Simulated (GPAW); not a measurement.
Property calculation, with input and output: SnH2SF

System: SnH2SF, multiplicity 2.
Method: RPBE/real-space grid, UKS, scalar-relativistic datasets (GPAW 26.7.0).

The geometry comes from this level: GFN2-xTB.

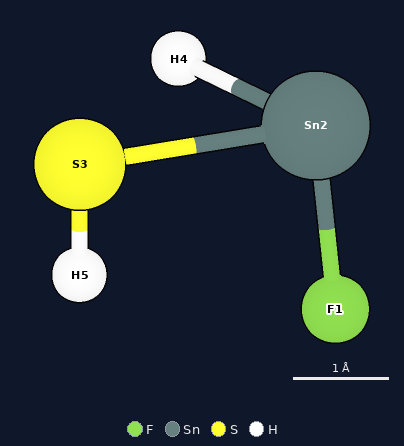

Figure 1. The structure as given in the input (ball-and-stick view, seen at a tilt; atoms are numbered from 1 in the order of the input). Sticks mark near contacts.

**Input (run.py)**
```python
import numpy as np
from ase.io import read
from ase.units import Debye
from gpaw import GPAW

# Structure
atoms = read('gs.sdf')
atoms.center(vacuum=4.5)
atoms.set_initial_magnetic_moments([0.333333, 0.333333, 0.333333, 0.0, 0.0])

# Ground state
calculator = GPAW(mode='fd',
                  h=0.25,
                  xc='RPBE',
                  occupations={'name': 'fermi-dirac', 'width': 0.01, 'fixmagmom': True},
                  maxiter=100,
                  symmetry='off',
                  txt='gs.txt')
atoms.calc = calculator

energy = atoms.get_potential_energy()
print(f'Energy                  {energy:.5f} eV')
forces = atoms.get_forces()
print('Forces (eV/Ang)')
for symbol, f in zip(atoms.symbols, forces):
    print(f'{symbol:2} {f[0]:9.4f} {f[1]:9.4f} {f[2]:9.4f}')
dipole = atoms.get_dipole_moment() / Debye
print(f'Dipole: {np.linalg.norm(dipole):.3f} D')
print('Moments:', atoms.get_magnetic_moments().round(3))
```

**File gs.sdf**
```

     RDKit          3D

  5  3  0  0  0  0  0  0  0  0999 V2000
   -0.9097   -0.3193    1.7287 F   0  0  0  0  0  0  0  0  0  0  0  0
   -0.3868   -1.3828    0.0291 Sn  0  0  0  0  0  2  0  0  0  0  0  0
    1.3634    0.3978   -0.6266 S   0  0  0  0  0  0  0  0  0  0  0  0
   -1.0050    0.0734   -1.4411 H   0  0  0  0  0 15  0  0  0  0  0  0
    0.9381    1.2309    0.3099 H   0  0  0  0  0  0  0  0  0  0  0  0
  2  1  1  0
  3  2  1  0
  5  3  1  0
M  RAD  1   2   3
M  END
$$$$
```

Hardware: 1 thread of Arm Neoverse V2, 24 GiB of memory available, shared host.

Command:
```bash
OMP_NUM_THREADS=1 python run.py
```

**The program's output**
```
Energy                  -18.38830 eV
Forces (eV/Ang)
F    17.1609   -0.2106  -13.9336
Sn   -0.4838    1.1652    0.4075
S     0.2971   -0.5282   -0.7739
H    -0.2678   -0.3129    0.6312
H    -0.8323    0.3064    0.9191
Dipole: 2.633 D
Moments: [ 0.01   0.037  0.248  0.14  -0.003]
```

**Summary**

```tsv
quantity	value
outcome	converged
energy relative to the program's reference atoms	−18.3883 eV
largest force	22.106 eV/Å
dipole moment	2.63 D
wall time	18 s
peak memory	0.41 GiB
```

**Remarks**

On so coarse a grid the energy depends on the position of the molecule, which gives spurious forces.
